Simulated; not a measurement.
# C2H2O3: shift of H7 from O5 to C3

Aim: the minimum-energy path and barrier of the shift of H7 from O5 to C3. The ends are relaxed first, then joined by a nudged elastic band. SMILES of the start: O=C=C(O)O.

All numbers below are computed with an electronic-structure code (RKS PBE0-D4/6-31G*).

### Step 1. Starting point

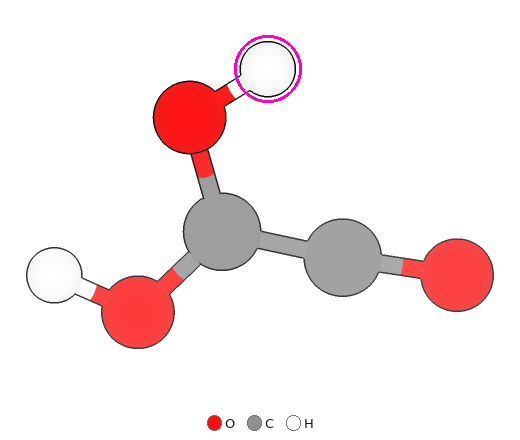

Start, viewed from a chosen angle; oxygen red, carbon grey, hydrogen white. Ringed: H7.

As a file:

```xyz
7

O     1.0641   -1.8625    1.1583
C     0.4184   -0.9473    0.6268
C    -0.2125    0.0389    0.0073
O    -1.4224    0.2978    0.2758
O     0.4882    0.8234   -0.8949
H    -1.7083    1.0684   -0.2861
H     1.4338    0.5132   -0.9329
```

### Step 2. Relaxing end A

File input.yaml:

```yaml
crystal:
  periodic: [false, false, false]
  atoms:
    - { symbol: O, position_ang: [1.0641, -1.8625, 1.1583] }
    - { symbol: C, position_ang: [0.4184, -0.9473, 0.6268] }
    - { symbol: C, position_ang: [-0.2125, 0.0389, 0.0073] }
    - { symbol: O, position_ang: [-1.4224, 0.2978, 0.2758] }
    - { symbol: O, position_ang: [0.4882, 0.8234, -0.8949] }
    - { symbol: H, position_ang: [-1.7083, 1.0684, -0.2861] }
    - { symbol: H, position_ang: [1.4338, 0.5132, -0.9329] }
basis:
  gaussian: { orbitals: "6-31G*" }
hamiltonian:
  xc: pbe0
  dispersion: d4
relax:
  f_tol: 0.02
  max_steps: 50
output:
  orbitals: {}
```

Run with:

```console
$ dft run input.yaml --threads 1 --pin off --max-ram 2048MiB --backend cpu --events-out ev --progress --plain --runs-dir out
```

Output (excerpt; [...] marks lines left out):

```text
Warning: RAYON_NUM_THREADS=1 ignored (pool sized by the plan → 1); use --threads N
[...]
Functional definition: PBE0
[...]
803 factors; integrals over basis functions are off by at most 3.4e-4 eV
[...]
mean field -8235.39761485 eV, -302.6452801928 hartree, gradient 1.9e-5 eV, S^2 0.000000; 0 other end points of the search recorded, 0 dependent functions left out
[...]
reference -8235.39762751 eV, -302.6452806579 hartree; 19, 19 occupied and 60, 60 virtual orbitals, 803 factors
relax step   1: F+E_penalty+E_count = -8235.48597074 eV  Δ(F+E_penalty+E_count) = +0.000e0 eV  max|allowed force component| = 5.548e0 eV/Å  Δτ_max = 0.0000 Å  (28 SCF iters, accepted)
[...]
relax step   4: F+E_penalty+E_count = -8235.93202537 eV  Δ(F+E_penalty+E_count) = -6.543e-3 eV  max|allowed force component| = 1.136e-1 eV/Å  Δτ_max = 0.0230 Å  (34 SCF iters, accepted)
[...]
relax step   7: F+E_penalty+E_count = -8235.93744507 eV  Δ(F+E_penalty+E_count) = -2.001e-3 eV  max|allowed force component| = 1.984e-1 eV/Å  Δτ_max = 0.0157 Å  (36 SCF iters, accepted)
[...]
relax step  10: F+E_penalty+E_count = -8236.00541048 eV  Δ(F+E_penalty+E_count) = -4.408e-2 eV  max|allowed force component| = 3.854e-1 eV/Å  Δτ_max = 0.0846 Å  (33 SCF iters, accepted)
[...]
relax step  11: F+E_penalty+E_count = -8236.07504538 eV  Δ(F+E_penalty+E_count) = -6.963e-2 eV  max|allowed force component| = 3.516e-1 eV/Å  Δτ_max = 0.1242 Å  (34 SCF iters, accepted)
[...]
relax step  12: F+E_penalty+E_count = -8236.10167671 eV  Δ(F+E_penalty+E_count) = -2.663e-2 eV  max|allowed force component| = 2.429e-1 eV/Å  Δτ_max = 0.0569 Å  (33 SCF iters, accepted)
[...]
803 factors; integrals over basis functions are off by at most 4.2e-4 eV
[...]
```

### Step 3. The log goes on: end point A relaxed

The log, continued (excerpt; [...] marks lines left out):

```text
mean field -8235.97717569 eV, -302.6665786607 hartree, gradient 1.1e-5 eV, S^2 0.000000; 0 other end points of the search recorded, 0 dependent functions left out
[...]
reference -8235.97718907 eV, -302.6665791524 hartree; 19, 19 occupied and 60, 60 virtual orbitals, 803 factors
relax step  13: F+E_penalty+E_count = -8236.06533928 eV  Δ(F+E_penalty+E_count) = +3.634e-2 eV  max|allowed force component| = 2.333e0 eV/Å  Δτ_max = 0.1961 Å  (38 SCF iters, rejected (line search))
[...]
relax step  15: F+E_penalty+E_count = -8236.17961979 eV  Δ(F+E_penalty+E_count) = -3.503e-2 eV  max|allowed force component| = 3.502e-1 eV/Å  Δτ_max = 0.0995 Å  (33 SCF iters, accepted)
[...]
relax step  17: F+E_penalty+E_count = -8236.21255045 eV  Δ(F+E_penalty+E_count) = -1.304e-3 eV  max|allowed force component| = 3.579e-1 eV/Å  Δτ_max = 0.1270 Å  (32 SCF iters, accepted)
[...]
reference -8236.13701888 eV, -302.6724527897 hartree; 19, 19 occupied and 60, 60 virtual orbitals, 803 factors
Total energy: -8236.22524508 eV, -302.6756950428 hartree
Atom 0 at     0.789975    -1.831507     1.404699 Å, force     0.000747    -0.002147     0.001898 eV/Å
Atom 1 at     0.381540    -1.021703     0.661599 Å, force    -0.002704     0.001981    -0.005139 eV/Å
Atom 2 at    -0.071775    -0.089985    -0.162334 Å, force    -0.002145     0.002052    -0.003729 eV/Å
Atom 3 at    -1.392051     0.271616    -0.105379 Å, force     0.004297    -0.002808     0.005359 eV/Å
Atom 4 at     0.710172     0.315869    -1.211637 Å, force     0.002399    -0.002763     0.006204 eV/Å
Atom 5 at    -1.469131     1.117055     0.362261 Å, force    -0.003379     0.001668    -0.001008 eV/Å
Atom 6 at     1.112570     1.170554    -0.994910 Å, force     0.000784     0.002017    -0.003585 eV/Å
Dipole moment:     0.072819     0.710478     0.166280 e Å
```

Wall time 55 s (1 thread of Arm Neoverse V1, shared host); peak memory 0.14 GiB.

Step by step:

```csv
step,energy from step 1 (eV),largest force component (eV/Å)
1,0.0000,5.5483
2,-0.3826,2.0277
3,-0.4395,0.4064
4,-0.4461,0.1136
5,-0.4483,0.0905
6,-0.4495,0.1071
7,-0.4515,0.1984
8,-0.4581,0.3967
9,-0.4754,0.4859
10,-0.5194,0.3854
11,-0.5891,0.3516
12,-0.6157,0.2429
13x,-0.5794,2.3330
14,-0.6586,0.2730
15,-0.6936,0.3502
16,-0.7253,0.2710
17,-0.7266,0.3579
18,-0.7343,0.1944
19,-0.7381,0.2891
20,-0.7392,0.0430
21,-0.7393,0.0062
```

Step 1 is the start. 1 step was tried and not accepted (marked x).

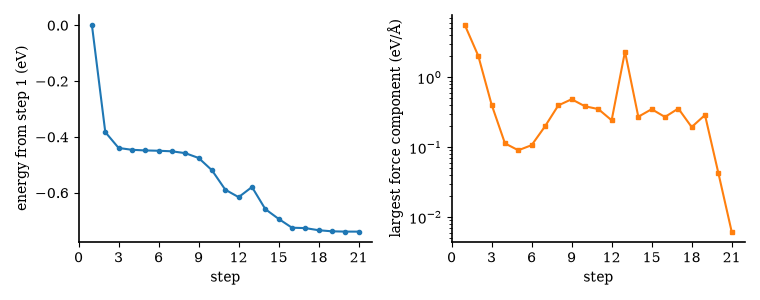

How energy and force went from step to step.

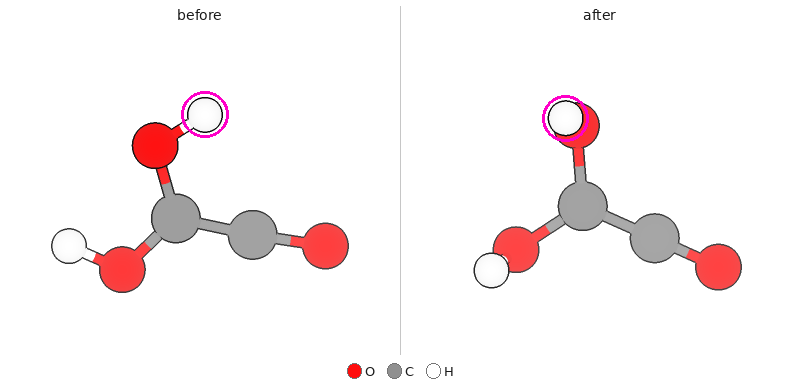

Before and after, at one scale.

After: Bond lengths: O1–C2 1.173 Å, C2–C3 1.324 Å, C3–O4 1.370 Å, C3–O5 1.370 Å, O4–H6 0.969 Å, O5–H7 0.969 Å. Angles: O1–C2–C3 178.9°, C2–C3–O4 119.3°, C2–C3–O5 119.3°, O4–C3–O5 120.2°, C3–O4–H6 109.1°, C3–O5–H7 109.1°.

### Step 4. Relaxing end B

The second end starts from a geometry with the move made by hand.

input.yaml: that of step 2 with these lines changed.

```diff
@@ -9,3 +9,3 @@
     - { symbol: H, position_ang: [-1.7083, 1.0684, -0.2861] }
-    - { symbol: H, position_ang: [1.4338, 0.5132, -0.9329] }
+    - { symbol: H, position_ang: [-0.37079, -0.44992, -0.954] }
 basis:
@@ -18,3 +18 @@
   max_steps: 50
-output:
-  orbitals: {}
```

Run with:

```console
$ dft run input.yaml --threads 1 --pin off --max-ram 2048MiB --backend cpu --events-out ev --progress --plain --runs-dir out
```

Output (excerpt; [...] marks lines left out):

```text
Warning: RAYON_NUM_THREADS=1 ignored (pool sized by the plan → 1); use --threads N
[...]
[... 1 set-up line as earlier in the session ...]
[...]
801 factors; integrals over basis functions are off by at most 3.1e-4 eV
[...]
mean field -8232.47798217 eV, -302.5379856709 hartree, gradient 3.4e-5 eV, S^2 0.000000; 0 other end points of the search recorded, 0 dependent functions left out
[...]
reference -8232.47799392 eV, -302.5379861024 hartree; 19, 19 occupied and 60, 60 virtual orbitals, 801 factors
relax step   1: F+E_penalty+E_count = -8232.56499929 eV  Δ(F+E_penalty+E_count) = +0.000e0 eV  max|allowed force component| = 6.678e0 eV/Å  Δτ_max = 0.0000 Å  (33 SCF iters, accepted)
[...]
relax step   7: F+E_penalty+E_count = -8237.34224254 eV  Δ(F+E_penalty+E_count) = -7.863e-1 eV  max|allowed force component| = 1.737e0 eV/Å  Δτ_max = 0.1990 Å  (37 SCF iters, accepted)
[...]
relax step  13: F+E_penalty+E_count = -8237.91765959 eV  Δ(F+E_penalty+E_count) = -5.124e-3 eV  max|allowed force component| = 1.130e-1 eV/Å  Δτ_max = 0.0920 Å  (28 SCF iters, accepted)
[...]
relax step  19: F+E_penalty+E_count = -8237.92705357 eV  Δ(F+E_penalty+E_count) = -1.203e-3 eV  max|allowed force component| = 2.384e-1 eV/Å  Δτ_max = 0.0721 Å  (30 SCF iters, accepted)
[...]
relax step  25: F+E_penalty+E_count = -8237.95063076 eV  Δ(F+E_penalty+E_count) = -2.806e-5 eV  max|allowed force component| = 1.539e-1 eV/Å  Δτ_max = 0.0043 Å  (24 SCF iters, accepted)
relax step  26: F+E_penalty+E_count = -8237.94357102 eV  Δ(F+E_penalty+E_count) = +7.060e-3 eV  max|allowed force component| = 7.475e-1 eV/Å  Δτ_max = 0.1958 Å  (31 SCF iters, rejected (line search))
relax step  27: F+E_penalty+E_count = -8237.95448432 eV  Δ(F+E_penalty+E_count) = -3.854e-3 eV  max|allowed force component| = 6.842e-2 eV/Å  Δτ_max = 0.0921 Å  (31 SCF iters, accepted)
```

### Step 5. The output, continued: end point B relaxed

The log, continued:

```text
relax step  28: F+E_penalty+E_count = -8237.95409333 eV  Δ(F+E_penalty+E_count) = +3.910e-4 eV  max|allowed force component| = 2.780e-1 eV/Å  Δτ_max = 0.0964 Å  (31 SCF iters, rejected (line search))
[...]
reference -8237.88368837 eV, -302.7366417095 hartree; 19, 19 occupied and 60, 60 virtual orbitals, 799 factors
relax step  29: F+E_penalty+E_count = -8237.95600194 eV  Δ(F+E_penalty+E_count) = -1.518e-3 eV  max|allowed force component| = 6.878e-2 eV/Å  Δτ_max = 0.0476 Å  (31 SCF iters, accepted)
these checks for a lower state are left out or cut short: starts, cluster_reference, orbital_swaps, neighbouring_geometries, increment
799 factors; integrals over basis functions are off by at most 4.1e-4 eV
mean field -8237.88465183 eV, -302.7366771159 hartree, gradient 7.9e-6 eV, S^2 0.000000; 0 other end points of the search recorded, 0 dependent functions left out
the calculation of the forces begins
reference -8237.88466516 eV, -302.7366776058 hartree; 19, 19 occupied and 60, 60 virtual orbitals, 799 factors
relax step  30: F+E_penalty+E_count = -8237.95692957 eV  Δ(F+E_penalty+E_count) = -9.276e-4 eV  max|allowed force component| = 8.952e-2 eV/Å  Δτ_max = 0.0493 Å  (31 SCF iters, accepted)
these checks for a lower state are left out or cut short: starts, cluster_reference, orbital_swaps, neighbouring_geometries, increment
799 factors; integrals over basis functions are off by at most 4.2e-4 eV
mean field -8237.88525485 eV, -302.7366992766 hartree, gradient 7.8e-6 eV, S^2 0.000000; 0 other end points of the search recorded, 0 dependent functions left out
the calculation of the forces begins
reference -8237.88526825 eV, -302.7366997691 hartree; 19, 19 occupied and 60, 60 virtual orbitals, 799 factors
relax step  31: F+E_penalty+E_count = -8237.95736002 eV  Δ(F+E_penalty+E_count) = -4.305e-4 eV  max|allowed force component| = 1.117e-1 eV/Å  Δτ_max = 0.0535 Å  (31 SCF iters, accepted)
these checks for a lower state are left out or cut short: starts, cluster_reference, orbital_swaps, neighbouring_geometries, increment
799 factors; integrals over basis functions are off by at most 4.2e-4 eV
mean field -8237.88552826 eV, -302.7367093240 hartree, gradient 1.0e-5 eV, S^2 0.000000; 0 other end points of the search recorded, 0 dependent functions left out
the calculation of the forces begins
reference -8237.88554168 eV, -302.7367098173 hartree; 19, 19 occupied and 60, 60 virtual orbitals, 799 factors
relax step  32: F+E_penalty+E_count = -8237.95765156 eV  Δ(F+E_penalty+E_count) = -2.915e-4 eV  max|allowed force component| = 1.036e-1 eV/Å  Δτ_max = 0.0319 Å  (31 SCF iters, accepted)
these checks for a lower state are left out or cut short: starts, cluster_reference, orbital_swaps, neighbouring_geometries, increment
799 factors; integrals over basis functions are off by at most 4.2e-4 eV
mean field -8237.88573032 eV, -302.7367167497 hartree, gradient 1.1e-5 eV, S^2 0.000000; 0 other end points of the search recorded, 0 dependent functions left out
the calculation of the forces begins
reference -8237.88574370 eV, -302.7367172414 hartree; 19, 19 occupied and 60, 60 virtual orbitals, 799 factors
relax step  33: F+E_penalty+E_count = -8237.95789354 eV  Δ(F+E_penalty+E_count) = -2.420e-4 eV  max|allowed force component| = 5.354e-2 eV/Å  Δτ_max = 0.0149 Å  (32 SCF iters, accepted)
these checks for a lower state are left out or cut short: starts, cluster_reference, orbital_swaps, neighbouring_geometries, increment
799 factors; integrals over basis functions are off by at most 4.2e-4 eV
mean field evaluation 256: about -8237.8857 eV, gradient 1.5e-1 eV
mean field -8237.88579978 eV, -302.7367193023 hartree, gradient 1.5e-5 eV, S^2 0.000000; 0 other end points of the search recorded, 0 dependent functions left out
the calculation of the forces begins
reference -8237.88581317 eV, -302.7367197943 hartree; 19, 19 occupied and 60, 60 virtual orbitals, 799 factors
relax step  34: F+E_penalty+E_count = -8237.95792132 eV  Δ(F+E_penalty+E_count) = -2.778e-5 eV  max|allowed force component| = 2.680e-2 eV/Å  Δτ_max = 0.0028 Å  (24 SCF iters, accepted)
these checks for a lower state are left out or cut short: starts, cluster_reference, orbital_swaps, neighbouring_geometries, increment
799 factors; integrals over basis functions are off by at most 4.2e-4 eV
mean field -8237.88572382 eV, -302.7367165110 hartree, gradient 1.1e-5 eV, S^2 0.000000; 0 other end points of the search recorded, 0 dependent functions left out
the calculation of the forces begins
reference -8237.88573726 eV, -302.7367170046 hartree; 19, 19 occupied and 60, 60 virtual orbitals, 799 factors
relax step  35: F+E_penalty+E_count = -8237.95789903 eV  Δ(F+E_penalty+E_count) = +2.229e-5 eV  max|allowed force component| = 5.945e-2 eV/Å  Δτ_max = 0.0143 Å  (32 SCF iters, rejected (line search))
these checks for a lower state are left out or cut short: starts, cluster_reference, orbital_swaps, neighbouring_geometries, increment
799 factors; integrals over basis functions are off by at most 4.2e-4 eV
mean field -8237.88584240 eV, -302.7367208686 hartree, gradient 1.1e-5 eV, S^2 0.000000; 0 other end points of the search recorded, 0 dependent functions left out
the calculation of the forces begins
reference -8237.88585581 eV, -302.7367213613 hartree; 19, 19 occupied and 60, 60 virtual orbitals, 799 factors
relax step  36: F+E_penalty+E_count = -8237.95800576 eV  Δ(F+E_penalty+E_count) = -8.444e-5 eV  max|allowed force component| = 7.423e-3 eV/Å  Δτ_max = 0.0071 Å  (33 SCF iters, accepted)
799 factors; integrals over basis functions are off by at most 4.2e-4 eV
mean field evaluation 288: about -8237.8858 eV, gradient 1.1e-3 eV
mean field -8237.88584240 eV, -302.7367208686 hartree, gradient 1.1e-5 eV, S^2 0.000000; 1 other end points of the search recorded, 0 dependent functions left out
the calculation of the forces begins
reference -8237.88585581 eV, -302.7367213613 hartree; 19, 19 occupied and 60, 60 virtual orbitals, 799 factors
Total energy: -8237.95801917 eV, -302.7393733160 hartree
Atom 0 at     2.111928    -1.887227     1.451956 Å, force    -0.001636     0.000720    -0.000757 eV/Å
Atom 1 at     1.232509    -1.981138     0.740925 Å, force     0.002199    -0.000819     0.000215 eV/Å
Atom 2 at    -0.803466     0.219977    -0.368467 Å, force     0.002971     0.002547     0.007423 eV/Å
Atom 3 at    -1.772997     0.930515    -0.952844 Å, force     0.001582     0.001388    -0.000276 eV/Å
Atom 4 at     0.023401     0.670420     0.381414 Å, force    -0.004115    -0.000742    -0.004136 eV/Å
Atom 5 at    -1.665126     1.849986    -0.650121 Å, force     0.000743    -0.002829    -0.000653 eV/Å
Atom 6 at    -0.869539    -0.833752    -0.669665 Å, force    -0.001744    -0.000264    -0.001817 eV/Å
Dipole moment:    -0.249689     0.081050    -0.175160 e Å
```

It took 85 s on 1 thread of Arm Neoverse V1, shared host; peak memory 0.14 GiB.

Step by step, one in 2:

```csv
step,energy from step 1 (eV),largest force component (eV/Å)
1,0.0000,6.6780
3,-2.1529,4.2637
5,-2.9972,5.5503
7,-4.7772,1.7371
9,-5.2338,2.0431
11,-5.3173,1.5640
13,-5.3527,0.1130
15,-5.3557,0.0940
17x,-5.3535,0.9757
19,-5.3621,0.2384
21,-5.3687,0.5970
23,-5.3837,0.2742
25,-5.3856,0.1539
27,-5.3895,0.0684
29,-5.3910,0.0688
31,-5.3924,0.1117
33,-5.3929,0.0535
35x,-5.3929,0.0594
36,-5.3930,0.0074
```

Step 1 is the start. 5 steps were tried and not accepted (marked x).

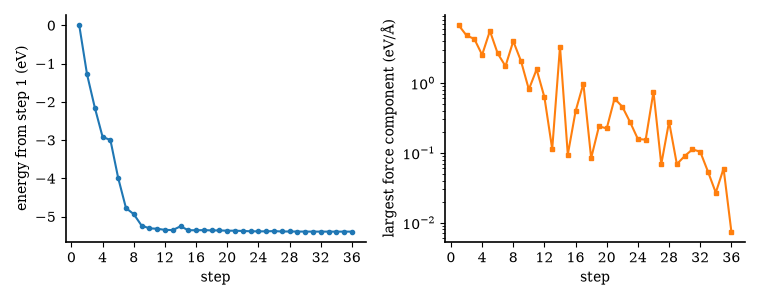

Energy and largest force along the relaxation.

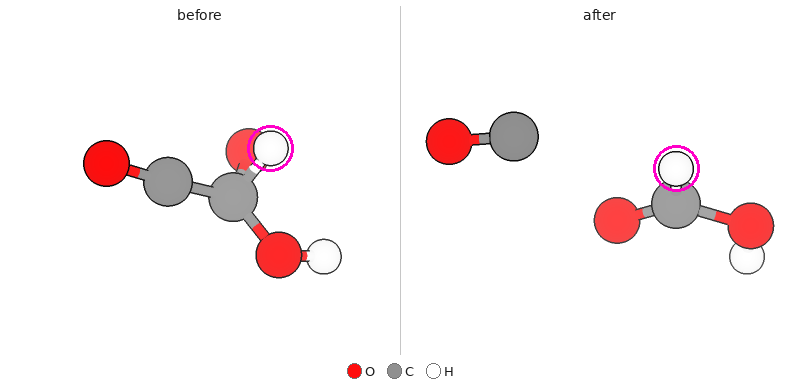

Before and after, at one scale.

After: Bond lengths: O1–C2 1.135 Å, C3–O4 1.337 Å, C3–O5 1.204 Å, O4–H6 0.974 Å, C3–H7 1.098 Å. Angles: C3–O4–H6 106.6°, O4–C3–O5 124.9°, O4–C3–H7 110.3°, O5–C3–H7 124.8°.

Pairs that crossed the distance rule for bonds on the way: moved apart C2–C3.

(Continued in part 2 of 2.)
